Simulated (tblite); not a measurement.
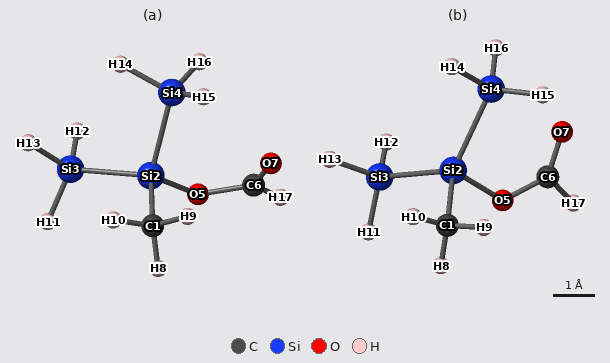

The structure of C₂H₁₀O₂Si₃ before (left) and after (right) a relaxation, at one scale.

The picture is a ball-and-stick view, seen face on.

Theory: GFN2-xTB geometry optimisation, gas phase (tblite). 

Describe what moved and what it gained.

The largest move after the best rigid fit is that of O7, 1.13 Å. By element the largest moves are O 1.13 Å, H 1.10 Å, Si 0.40 Å, C 0.34 Å. Among the contacts that change: Si4–O7 3.104 → 2.691 Å, Si2–Si3 2.205 → 2.330 Å, O5–C6 1.387 → 1.289 Å, Si2–Si4 2.254 → 2.334 Å. Bond angles that change, for instance: Si3–Si2–Si4 107.5° → 125.2°, C1–Si2–O5 110.0° → 99.4°, Si3–Si2–O5 107.3° → 98.5°. Among other motions, groups turn about Si2–O5 by about 45°, Si2–Si4 by about 40°. The energy falls by 89.6 kJ/mol in 153 geometry steps.

The GFN2-xTB geometry optimisation behind this (17 atoms in its input) took 1.4 s of wall time on one thread of Arm Neoverse V1, with a peak memory of 0.18 GiB. The host was shared with other jobs, which can slow a run.
